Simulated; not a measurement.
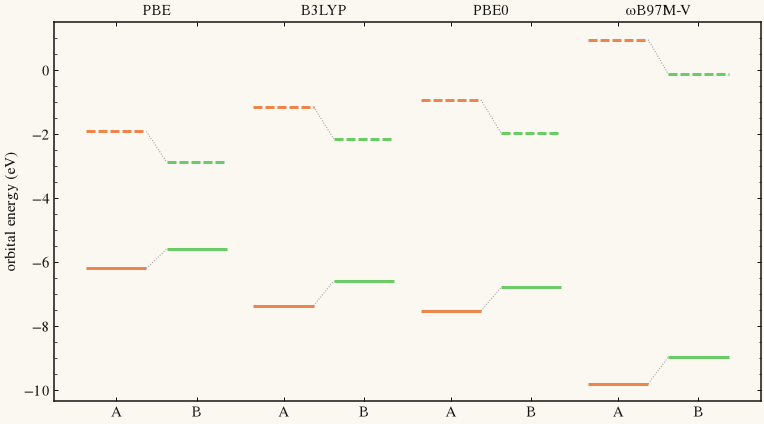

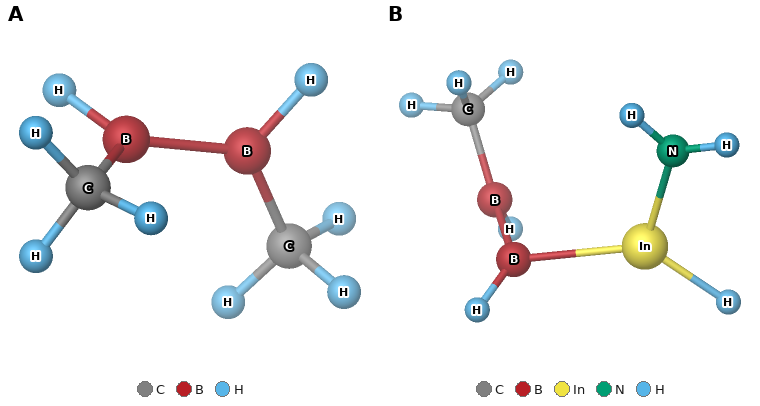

One change: A, C₂H₈B₂ (SMILES CBBC), becomes B, CH₈B₂InN (SMILES CB[BH][InH][NH2]). CH₃ on B is replaced by InNH₃ (bound through In). HOMO (solid) and LUMO (dashed) computed in def2-TZVPP at PBE0-D4/def2-TZVP geometries, both minima by their frequencies, gas phase. Empty levels above zero depend strongly on the basis.

**What does the change do to HOMO and LUMO?**

PBE: the HOMO rises by 0.60 eV, the LUMO falls by 0.96 eV, and the separation goes from 4.28 to 2.72 eV. B3LYP: the HOMO rises by 0.78 eV, the LUMO falls by 1.00 eV, and the separation goes from 6.21 to 4.43 eV. PBE0: the HOMO rises by 0.73 eV, the LUMO falls by 1.03 eV, and the separation goes from 6.59 to 4.82 eV. ωB97M-V: the HOMO rises by 0.83 eV, the LUMO falls by 1.07 eV, and the separation goes from 10.75 to 8.84 eV.

**Do the functionals agree on the effect?**

They agree on the direction for both levels; the HOMO shift lies between 0.60 and 0.83 eV and the LUMO shift between −1.07 and −0.96 eV, while the separations themselves differ by up to 6.5 eV between functionals.

Caveats: core potentials past krypton; spin-orbit coupling is left out, and with In it can shift these values; one conformer of each flexible molecule.
